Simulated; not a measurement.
# BaGeSe3 (model cell, started as cubic perovskite with Ge in the octahedra): modes against epitaxial strain

Does biaxial strain drive a mode of BaGeSe3 (model cell, started as cubic perovskite with Ge in the octahedra) soft?

Program: an electronic-structure code. Level of theory: DFT LDA, scalar-relativistic, plane waves, PAW. Results are calculated unless marked as measured.

The structure was built from a prototype and need not be the compound's stable phase.

### 1. The structure

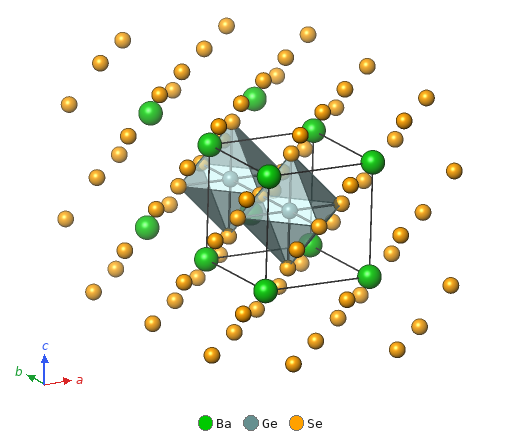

Start, viewed slightly off an axis; barium green, germanium teal, selenium orange. 1×2×1 cells are drawn. Some periodic images of atoms are drawn too.

### 2. Bringing the structure to rest

The cell and atoms are relaxed, since residual forces and stress would shift the frequencies.

File input.yaml:

```yaml
crystal:
  lattice:
    - [4.9196, 0.0, 0.0]
    - [0.0, 4.9196, 0.0]
    - [0.0, 0.0, 4.9196]
  atoms:
    - { symbol: Ba, position: [0.0, 0.0, 0.0] }
    - { symbol: Ge, position: [0.5, 0.5, 0.5] }
    - { symbol: Se, position: [0.5, 0.5, 0.0] }
    - { symbol: Se, position: [0.5, 0.0, 0.5] }
    - { symbol: Se, position: [0.0, 0.5, 0.5] }
kpoints:
  mp_grid: { grid: [6, 6, 6] }
hamiltonian:
  xc: lda
scf:
  occupations: { method: gaussian, width: 0.1 }
output:
  forces: true
  stress: true
  eigenvalues: true
  write_density: true
  write_potential: true
  elf: true
  volumetric_format: npy
relax:
  adjacent_minimum: "off"
  f_tol: 0.005
  max_steps: 80
  cell: { stress_tol: 0.05 }
```

Run with:

```sh
$ dft run input.yaml --threads 8 --pin off --max-ram 14336MiB --backend cpu --events-out ev --progress --plain --runs-dir out
```

Numbers of over 12 decimals in the logs are rounded to 6 here.

The log of the run:

```text
Engine: dft, aarch64-unknown-linux-gnu
Pseudopotentials: kind: paw
Pseudopotential: Ba, paw, valence charge 10, recommended cutoff 420 eV (normal), Ba.paw
Pseudopotential: Ge, paw, valence charge 14, recommended cutoff 420 eV (normal), Ge.paw
Pseudopotential: Se, paw, valence charge 16, recommended cutoff 420 eV (normal), Se.paw
Functional definition: SPW92
  exchange = slater_x
  correlation = pw_c
Crystal: 5 atoms, lattice volume = 119.066 Å³
Basis set: ecut = 420 eV, 2325 PW (Γ)
Bands: 44, of which v1, the nominal top of the filled ones, is band 36 counted from 1 (35 counted from 0)
Symmetry: 48 space group operations
Space group: Pm-3m (ITA 221), of the structure as read, at distance tolerance 4.9e-5 Å
k-points: 20 of 216
Non-local potential: Ba, projectors of the file, l = 0: 3, l = 1: 2, l = 2: 2, l = 3: 2
Non-local potential: Ge, projectors of the file, l = 0: 2, l = 1: 2, l = 2: 3, l = 3: 1
Non-local potential: Se, projectors of the file, l = 0: 2, l = 1: 2, l = 2: 3, l = 3: 1
PAW form: soft (Blöchl's): semilocal exchange-correlation on the pseudo side does not see the compensation charge
PAW frozen core: Ba, regenerated for the run's functional, and the local potential with it (the file was generated under x = pbe(κ = 0.804, μ = 0.219515), c = pbe(β = 0.066725))
PAW frozen core: Ge, regenerated for the run's functional, and the local potential with it (the file was generated under x = pbe(κ = 0.804, μ = 0.219515), c = pbe(β = 0.066725))
PAW frozen core: Se, regenerated for the run's functional, and the local potential with it (the file was generated under x = pbe(κ = 0.804, μ = 0.219515), c = pbe(β = 0.066725))
PAW one-centre angular grid: Ba, 194 points (default); XC on 64 Gauss nodes
PAW one-centre angular grid: Ge, 590 points (default); XC on 64 Gauss nodes
PAW one-centre angular grid: Se, 590 points (default); XC on 64 Gauss nodes
Initial density: superposition of atomic densities (neutral atoms: chi_scale 0, normalization atom), corrected by the library's trained network
Initial wavefunctions: pseudopotential atomic-orbital guess
Functional: x = slater, c = lda
SCF iter   1: F=—  HF=-26149.130890 eV  |F-HF|=—  |Δ(HF+E_count)|=         —  Δρ=5.57e-3  dr2=2.50e-2  ethr=1.77e-3  ⟨swp⟩=7.8  Hψ=3710  notcnv=0  defer=13
preconditioner: auto → Kerker (q_TF=auto, 2.509 Å⁻¹)  [metal: Δε(μ)=0.034 eV  Ē_g=11.018 eV  σ=0.100 eV  W_gap=0.18  n_scr=26 (ndim 8)  ℏωp=18.6 eV  f_vac=0.005  D(μ)=5.79/eV (n_scr^D=56)]
SCF iter   2: F=—  HF=-26149.124575 eV  |F-HF|=—  |Δ(HF+E_count)|=   6.31e-3  Δρ=3.24e-3  dr2=9.35e-3  ethr=3.47e-5  ⟨swp⟩=1.9  Hψ=1588  notcnv=0  defer=17
SCF iter   3: F=—  HF=-26149.122633 eV  |F-HF|=—  |Δ(HF+E_count)|=   1.94e-3  Δρ=5.56e-4  dr2=4.55e-4  ethr=1.30e-5  ⟨swp⟩=2.0  Hψ=1041  notcnv=0  defer=17
SCF iter   4: F=—  HF=-26149.122567 eV  |F-HF|=—  |Δ(HF+E_count)|=   6.53e-5  Δρ=2.01e-4  dr2=9.60e-5  ethr=6.33e-7  ⟨swp⟩=2.2  Hψ=1416  notcnv=0  defer=17
SCF iter   5: F=—  HF=-26149.122547 eV  |F-HF|=—  |Δ(HF+E_count)|=   2.07e-5  Δρ=8.68e-5  dr2=2.63e-5  ethr=1.33e-7  ⟨swp⟩=2.5  Hψ=1575  notcnv=0  defer=17
SCF iter   6: F=—  HF=-26149.122538 eV  |F-HF|=—  |Δ(HF+E_count)|=   8.55e-6  Δρ=4.61e-5  dr2=8.76e-6  ethr=3.65e-8  ⟨swp⟩=2.0  Hψ=1155  notcnv=0  defer=17
SCF iter   7: F=—  HF=-26149.122535 eV  |F-HF|=—  |Δ(HF+E_count)|=   3.05e-6  Δρ=1.70e-5  dr2=4.30e-7  ethr=1.22e-8  ⟨swp⟩=2.9  Hψ=1572  notcnv=0  defer=17
SCF iter   8: F=-26149.122535 eV  HF=-26149.122535 eV  |F-HF|=6.81e-8  |Δ(HF+E_count)|=   3.98e-7  Δρ=5.97e-6  dr2=7.46e-8  ethr=1.39e-10  ⟨swp⟩=14.7  Hψ=8176  notcnv=0
SCF 1 converged in 8 iterations: F = -26149.122535 eV  dr2 = 7.46e-8
  greatest PAW one-centre occupation: 1.000 electrons in one spin orbital (limit 2), on the Se atom at site 3 (counted from 0), in its partial waves of l = 2
relax step   1: F+E_penalty+E_count = -26149.12253458 eV  Δ(F+E_penalty+E_count) = +0.000e0 eV  max|allowed force component| = 5.469e-30 eV/Å  Δτ_max = 0.0000 Å  P = +4.115 GPa  Ω = 119.066 Å³  (8 SCF iters, dr2 threshold 1.00e-7 eV, accepted)
Crystal: 5 atoms, lattice volume = 126.930 Å³
Basis set: ecut = 420 eV, 2517 PW (Γ)
Initial density: handed on by an earlier stage of this run
Initial wavefunctions: those handed on with the density
iter 1 solved again at ethr=2.65e-5 eV; its pass at ethr=3.10e-3 eV (dr2=1.91e-2 eV) is discarded
SCF iter   1: F=—  HF=-26149.219590 eV  |F-HF|=—  |Δ(HF+E_count)|=         —  Δρ=2.30e-3  dr2=1.91e-2  ethr=2.65e-5  ⟨swp⟩=2.2  Hψ=4794  notcnv=0
preconditioner: auto → Kerker (q_TF=auto, 2.482 Å⁻¹)  [metal: Δε(μ)=0.011 eV  Ē_g=10.806 eV  σ=0.100 eV  W_gap=0.06  n_scr=26 (ndim 8)  ℏωp=18.1 eV  f_vac=0.008  D(μ)=6.35/eV (n_scr^D=56)]
SCF iter   2: F=—  HF=-26149.216521 eV  |F-HF|=—  |Δ(HF+E_count)|=   3.07e-3  Δρ=1.62e-3  dr2=1.17e-2  ethr=2.65e-5  ⟨swp⟩=1.1  Hψ=883  notcnv=0
SCF iter   3: F=—  HF=-26149.212557 eV  |F-HF|=—  |Δ(HF+E_count)|=   3.96e-3  Δρ=4.92e-4  dr2=1.12e-3  ethr=1.62e-5  ⟨swp⟩=2.2  Hψ=1229  notcnv=0
SCF iter   4: F=—  HF=-26149.212181 eV  |F-HF|=—  |Δ(HF+E_count)|=   3.76e-4  Δρ=1.90e-4  dr2=7.43e-5  ethr=1.55e-6  ⟨swp⟩=2.0  Hψ=1315  notcnv=0
SCF iter   5: F=—  HF=-26149.212136 eV  |F-HF|=—  |Δ(HF+E_count)|=   4.58e-5  Δρ=7.12e-5  dr2=9.61e-6  ethr=1.03e-7  ⟨swp⟩=2.0  Hψ=1593  notcnv=0
SCF iter   6: F=—  HF=-26149.212132 eV  |F-HF|=—  |Δ(HF+E_count)|=   4.00e-6  Δρ=2.23e-5  dr2=5.55e-7  ethr=1.33e-8  ⟨swp⟩=2.0  Hψ=1588  notcnv=0
SCF iter   7: F=-26149.212131 eV  HF=-26149.212132 eV  |F-HF|=1.19e-7  |Δ(HF+E_count)|=   2.76e-8  Δρ=4.98e-6  dr2=2.67e-8  ethr=6.94e-10  ⟨swp⟩=13.3  Hψ=8717  notcnv=0
SCF 2 converged in 7 iterations: F = -26149.212131 eV  dr2 = 2.67e-8
relax step   2: F+E_penalty+E_count = -26149.21213146 eV  Δ(F+E_penalty+E_count) = -8.960e-2 eV  max|allowed force component| = 1.325e-29 eV/Å  Δτ_max = 0.0000 Å  P = -0.162 GPa  Ω = 126.930 Å³  energy of the carried Pulay correction = -1.218e-3 eV  (7 SCF iters, dr2 threshold 5.00e-7 eV, accepted)
Crystal: 5 atoms, lattice volume = 126.613 Å³
iter 1 solved again at ethr=4.86e-8 eV; its pass at ethr=3.10e-3 eV (dr2=3.50e-5 eV) is discarded
SCF iter   1: F=—  HF=-26149.212369 eV  |F-HF|=—  |Δ(HF+E_count)|=         —  Δρ=9.11e-5  dr2=3.14e-5  ethr=4.86e-8  ⟨swp⟩=2.9  Hψ=4151  notcnv=0
preconditioner: auto → Kerker (q_TF=auto, 2.483 Å⁻¹)  [metal: Δε(μ)=0.011 eV  Ē_g=10.787 eV  σ=0.100 eV  W_gap=0.06  n_scr=26 (ndim 8)  ℏωp=18.1 eV  f_vac=0.005  D(μ)=6.09/eV (n_scr^D=56)]
SCF iter   2: F=—  HF=-26149.212364 eV  |F-HF|=—  |Δ(HF+E_count)|=   5.11e-6  Δρ=6.37e-5  dr2=1.90e-5  ethr=4.36e-8  ⟨swp⟩=1.0  Hψ=880  notcnv=0
SCF iter   3: F=—  HF=-26149.212357 eV  |F-HF|=—  |Δ(HF+E_count)|=   6.78e-6  Δρ=1.79e-5  dr2=6.32e-7  ethr=2.63e-8  ⟨swp⟩=2.0  Hψ=1247  notcnv=0
SCF iter   4: F=—  HF=-26149.212356 eV  |F-HF|=—  |Δ(HF+E_count)|=   3.72e-7  Δρ=1.20e-5  dr2=1.87e-7  ethr=8.77e-10  ⟨swp⟩=2.0  Hψ=1585  notcnv=0
SCF iter   5: F=-26149.212356 eV  HF=-26149.212356 eV  |F-HF|=6.65e-9  |Δ(HF+E_count)|=   6.93e-8  Δρ=2.27e-6  dr2=1.16e-8  ethr=9.10e-11  ⟨swp⟩=10.2  Hψ=6638  notcnv=0
SCF 3 converged in 5 iterations: F = -26149.212356 eV  dr2 = 1.16e-8
  greatest PAW one-centre occupation: 1.000 electrons in one spin orbital (limit 2), on the Se atom at site 2 (counted from 0), in its partial waves of l = 2
relax step   3: F+E_penalty+E_count = -26149.21235630 eV  Δ(F+E_penalty+E_count) = -2.248e-4 eV  max|allowed force component| = 7.152e-30 eV/Å  Δτ_max = 0.0000 Å  P = -0.017 GPa  Ω = 126.613 Å³  energy of the carried Pulay correction = -1.170e-3 eV  (5 SCF iters, dr2 threshold 6.55e-8 eV, accepted)
Initial wavefunctions: pseudopotential atomic-orbital guess (no wavefunctions were taken with the density)
iter 1 solved again at ethr=8.49e-7 eV; its pass at ethr=3.10e-3 eV (dr2=6.12e-4 eV) is discarded
SCF iter   1: F=—  HF=-26149.212299 eV  |F-HF|=—  |Δ(HF+E_count)|=         —  Δρ=1.05e-3  dr2=2.95e-5  ethr=8.49e-7  ⟨swp⟩=2.5  Hψ=5568  notcnv=0
preconditioner: auto → Kerker (q_TF=auto, 2.483 Å⁻¹)  [metal: Δε(μ)=0.011 eV  Ē_g=10.788 eV  σ=0.100 eV  W_gap=0.06  n_scr=26 (ndim 8)  ℏωp=18.1 eV  f_vac=0.005  D(μ)=6.10/eV (n_scr^D=56)]
SCF iter   2: F=—  HF=-26149.213192 eV  |F-HF|=—  |Δ(HF+E_count)|=   8.93e-4  Δρ=5.33e-4  dr2=7.86e-6  ethr=4.09e-8  ⟨swp⟩=1.9  Hψ=1171  notcnv=0
SCF iter   3: F=—  HF=-26149.213499 eV  |F-HF|=—  |Δ(HF+E_count)|=   3.07e-4  Δρ=4.77e-5  dr2=9.37e-8  ethr=1.09e-8  ⟨swp⟩=1.9  Hψ=1491  notcnv=0
SCF iter   4: F=—  HF=-26149.213501 eV  |F-HF|=—  |Δ(HF+E_count)|=   2.32e-6  Δρ=2.15e-6  dr2=3.20e-9  ethr=1.30e-10  ⟨swp⟩=2.3  Hψ=1618  notcnv=0
SCF iter   5: F=—  HF=-26149.213501 eV  |F-HF|=—  |Δ(HF+E_count)|=   1.63e-9  Δρ=8.65e-7  dr2=9.27e-10  ethr=4.44e-12  ⟨swp⟩=2.9  Hψ=1771  notcnv=0
SCF iter   6: F=—  HF=-26149.213501 eV  |F-HF|=—  |Δ(HF+E_count)|=  4.55e-10  Δρ=2.02e-7  dr2=5.96e-11  ethr=1.29e-12  ⟨swp⟩=2.0  Hψ=1599  notcnv=0
SCF iter   7: F=-26149.213501 eV  HF=-26149.213501 eV  |F-HF|=1.46e-11  |Δ(HF+E_count)|=  3.64e-11  Δρ=4.27e-8  dr2=5.62e-12  ethr=1.00e-12  ⟨swp⟩=7.2  Hψ=4358  notcnv=0
SCF 4 converged in 7 iterations: F = -26149.213501 eV  dr2 = 5.62e-12
relax step   4: F+E_penalty+E_count = -26149.21350098 eV  Δ(F+E_penalty+E_count) = -1.145e-3 eV  max|allowed force component| = 2.761e-30 eV/Å  Δτ_max = 0.0000 Å  P = -0.018 GPa  Ω = 126.613 Å³  stress off target by 1.85e-2 GPa  SCF on the basis re-selected at this cell (its energy is not comparable with the rows above)  (7 SCF iters)
basis re-selected at this cell: Δ(F+E_penalty+E_count) = -1.145e-3 eV, ΔP = -0.001 GPa vs the last step (what re-selecting the basis moved, of the pressure what is left beyond the Pulay correction that the steps carried, after the strain that the cell walked since its last selection, with what the two solves' SCF thresholds leave and, on support functions, any second-order correction that the steps lacked; it is no m [...]
SCF converged after 7 iterations
Free energy (F): -26149.213501 eV
Harris-Foulkes:  -26149.213501 eV  (|F-HF|=1.46e-11)
Internal energy: -26149.183009 eV  (E = F + TS)
E sigma→0 (E₀):  -26149.198255 eV
Entropy (-TS):   -0.030492 eV (-6.098 meV/atom)
Fermi energy:    8.774103 eV
--- Per-component energies (eV) ---
  E_band       = -1283.186257
  E_kinetic    = 640.998361
  E_local      = -10690.808941  (includes V_loc(G=0)·N_el)
  E_nonlocal   = -1287.311840
  E_hartree    = 5132.937981
  E_xc         = -555.541505
  E_vxc        = -499.873146  (∫ρ·V_xc dr)
  E_paw        = -12478.192657  (= ΣΔE_a)
  E_vpaw       = 287.934974  (= ΣTr[D̂ρ^β])
  E_aug_tail   = -0.001625  (compensation charges beyond the density's cutoff)
  E_ewald      = -6920.105711
  E_core_change = 8.842929  (= ΣΔE_core)
  E_smearing   = -0.030492  (= −TS)
  E_closure    = -0.000000  (closes the sum)
  Σ components = -26149.213501   (vs F -26149.213501, Δ=0.00e0)
--- Forces (eV/Å), atoms counted from 1 ---
  atom   1  Ba    -0.00000000     0.00000000     0.00000000
  atom   2  Ge    -0.00000000    -0.00000000    -0.00000000
  atom   3  Se     0.00000000     0.00000000    -0.00000000
  atom   4  Se     0.00000000     0.00000000    -0.00000000
  atom   5  Se     0.00000000     0.00000000     0.00000000
  max |Σ_I F_I| component: 2.24e-30 eV/Å
--- Stress (GPa, compression-positive) ---
       -0.018497      -0.000000      -0.000000
       -0.000000      -0.018497      -0.000000
       -0.000000      -0.000000      -0.018497
  P = ⅓ Tr σ = -0.0185 GPa (-0.185 kbar)
--- Band table (eV; the first three rows and the last of 20) ---
  k-point 0: bands = [... 32 lower, 7.8075, 7.8075, 8.4146, 8.4146, 8.4146, 11.3232, 11.3232, 12.0231, ... 4 higher]
  k-point 1: bands = [... 32 lower, 7.6125, 7.6125, 8.1461, 8.2444, 8.2444, 11.6165, 11.9154, 12.1373, ... 4 higher]
  k-point 2: bands = [... 32 lower, 7.2897, 7.2897, 7.9377, 7.9377, 8.3835, 12.2780, 12.4370, 13.1277, ... 4 higher]
  k-point 19: bands = [... 32 lower, 8.0148, 9.3015, 9.3015, 9.3015, 10.6570, 10.6570, 10.6570, 12.4688, ... 4 higher]
--- Relaxed structure (3 steps of the walk, 3 accepted, 1 SCFs on fresh bases) ---
  F+E_penalty+E_count = -26149.21350098 eV   max|allowed force component| = 2.761e-30 eV/Å   (the final SCF, on the basis selected at the relaxed cell)
  cell:  # Å, volume = 126.6133 Å³
    - [5.021418, 0, 0]
    - [0, 5.021418, 0.0]
    - [0, 0.0, 5.021418]
  atoms:
    - { symbol: Ba, position: [0, 0, 0] }
    - { symbol: Ge, position: [0.5, 0.5, 0.5] }
    - { symbol: Se, position: [0.5, 0.5, 0] }
    - { symbol: Se, position: [0.5, 0, 0.5] }
    - { symbol: Se, position: [0, 0.5, 0.5] }
```

It took 19 s on 8 threads of Arm Neoverse N1, shared host; peak memory 0.64 GiB.

The steps of the relaxation:

```tsv
step	energy less that of the first step (eV)	largest force component (eV/Å)	pressure (GPa)	volume (Å³)
1	0.0000	0.0000	4.11	119.07
2	-0.0896	0.0000	-0.16	126.93
3	-0.0898	0.0000	-0.02	126.61
4*	-0.0910	0.0000	-0.02	126.61
```

Relaxation steps marked * repeat the geometry before them on a plane-wave basis chosen anew for their cell, so energy and pressure can jump there.

Forces are held to the 48 operations that the run works with; a distortion that breaks them can't arise in this run.

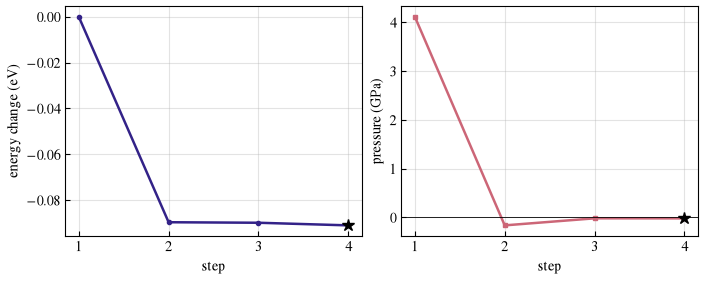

Energy and pressure along the relaxation. Stars mark steps on a basis chosen anew.

```tsv
conventional cell, symmetrised	before	after	change
a (Å)	4.920	5.021	+2.1 %
b (Å)	4.920	5.021	+2.1 %
c (Å)	4.920	5.021	+2.1 %
volume (Å³/atom)	23.81	25.32	+6.3 %
```

The relaxed structure:

```cif
data_structure
_symmetry_space_group_name_H-M 'P 1'
_symmetry_Int_Tables_number 1
_cell_length_a 5.0214
_cell_length_b 5.0214
_cell_length_c 5.0214
_cell_angle_alpha 90.000
_cell_angle_beta 90.000
_cell_angle_gamma 90.000
_cell_volume 126.61
loop_
_atom_site_label
_atom_site_type_symbol
_atom_site_fract_x
_atom_site_fract_y
_atom_site_fract_z
_atom_site_occupancy
Ba1 Ba 0.00000 0.00000 0.00000 1
Ge2 Ge 0.50000 0.50000 0.50000 1
Se3 Se 0.50000 0.50000 0.00000 1
Se4 Se 0.50000 0.00000 0.50000 1
Se5 Se 0.00000 0.50000 0.50000 1
```

Numbers from this step:

```
pressure          : -0.01850 GPa
volume per atom   : 25.32 Å³
gap on the k-mesh : 0 eV
```

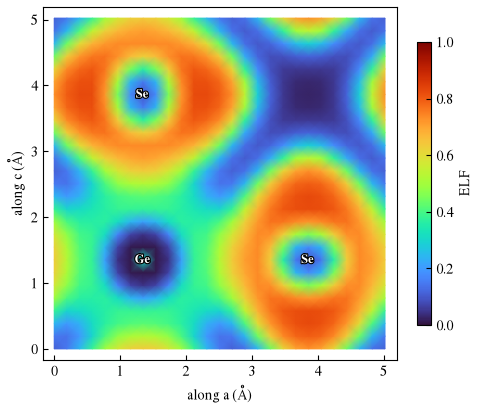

ELF in the ac plane at fractional y = 0.500, with atoms of Ge and Se within 0.2 Å of it. It is the smooth field of the valence electrons, not physical close to the nuclei. The map starts off the cell's origin, so that atoms lie inside it.

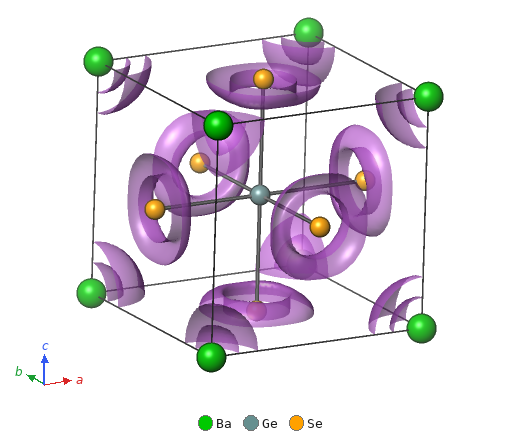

Surface of ELF = 0.8.

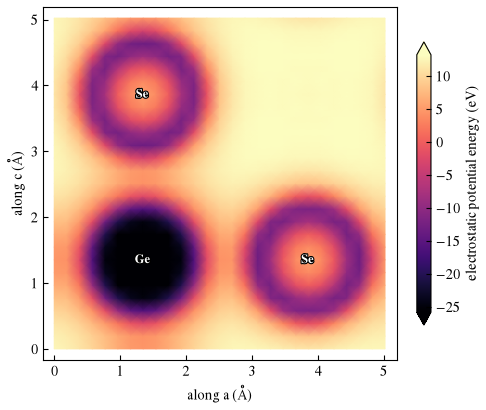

Electrostatic potential energy in the ac plane at fractional y = 0.500, with atoms of Ge and Se within 0.2 Å of it. With pseudopotentials it is smooth inside the atoms' cores, unlike the true potential. The map starts off the cell's origin, so that atoms lie inside it.

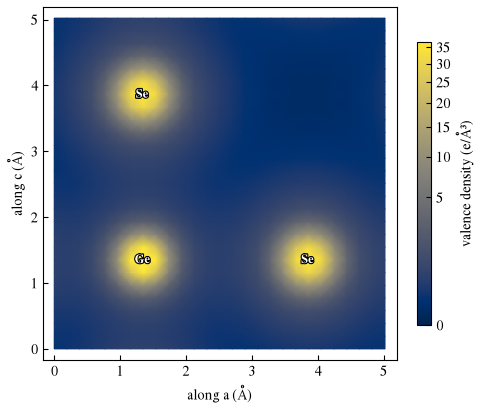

Valence density in the ac plane at fractional y = 0.500, with atoms of Ge and Se within 0.2 Å of it. It is the smooth field of the valence electrons, not physical close to the nuclei. The map starts off the cell's origin, so that atoms lie inside it. The colour scale is stretched toward low values.

In this step the volume went from 23.81 to 25.32 Å³/atom.

### 3. Tight relaxation

Phonons need a cell at rest on their own settings, so the relaxation is repeated with tight tolerances on forces and stress on the k mesh and occupations of the first response run.

File input.yaml:

```yaml
crystal:
  lattice:
    - [5.0214181767, 0.0, 0.0]
    - [0.0, 5.0214181767, 0.0]
    - [0.0, 0.0, 5.0214181767]
  atoms:
    - { symbol: Ba, position: [0.0, 0.0, 0.0] }
    - { symbol: Ge, position: [0.5, 0.5, 0.5] }
    - { symbol: Se, position: [0.5, 0.5, 0.0] }
    - { symbol: Se, position: [0.5, 0.0, 0.5] }
    - { symbol: Se, position: [0.0, 0.5, 0.5] }
kpoints:
  mp_grid: { grid: [6, 6, 6] }
hamiltonian:
  xc: lda
scf:
  occupations: { method: methfessel_paxton, width: 0.15 }
output:
  forces: true
  stress: true
  eigenvalues: true
relax:
  adjacent_minimum: "off"
  f_tol: 0.001
  max_steps: 60
  cell: { stress_tol: 0.01 }
```

The log of the run:

```text
[...]
Crystal: 5 atoms, lattice volume = 126.613 Å³
Basis set: ecut = 420 eV, 2517 PW (Γ)
Bands: 44, of which v1, the nominal top of the filled ones, is band 36 counted from 1 (35 counted from 0)
Symmetry: 48 space group operations
[...]
k-points: 20 of 216
[...]
--- Relaxed structure (2 steps of the walk, 2 accepted, 1 SCFs on fresh bases) ---
[...]
cell:  # Å, volume = 126.5466 Å³
    - [5.020537, 0.0, 0]
    - [0.0, 5.020537, 0]
    - [0, 0, 5.020537]
  atoms:
    - { symbol: Ba, position: [0, 0, 0] }
    - { symbol: Ge, position: [0.5, 0.5, 0.5] }
    - { symbol: Se, position: [0.5, 0.5, 0] }
    - { symbol: Se, position: [0.5, 0, 0.5] }
    - { symbol: Se, position: [0, 0.5, 0.5] }
[key lines of the parts left out:]
SCF converged after 9 iterations
Free energy (F): -26149.200997 eV
Fermi energy:    8.780388 eV
P = ⅓ Tr σ = 0.0020 GPa (0.020 kbar)
```

Wall time 16 s (8 threads); peak memory 0.64 GiB; 53 s of CPU time.

Little changed from the start: no atom moved by 0.005 Å and no cell edge by 0.1 %.

Numbers from this step:

| Property | Result |
| --- | --- |
| pressure | 0.001989 GPa |
| volume per atom | 25.31 Å³ |

The forces vanish by symmetry and the pressure is 0.002 GPa, within the tolerances set. The cell now holds 25.31 Å³/atom.

(Continued in part 2 of 3.)

[Logs are printed without paths, hosts, clocks, repeated set-up lines and the standing remarks that a program may print on its own settings, such as how far it seeks lower states.]

[Hosts, paths, dates, database ids (printed as entryN), source tags and the programs' standing remarks are cut or masked in the printed files.]
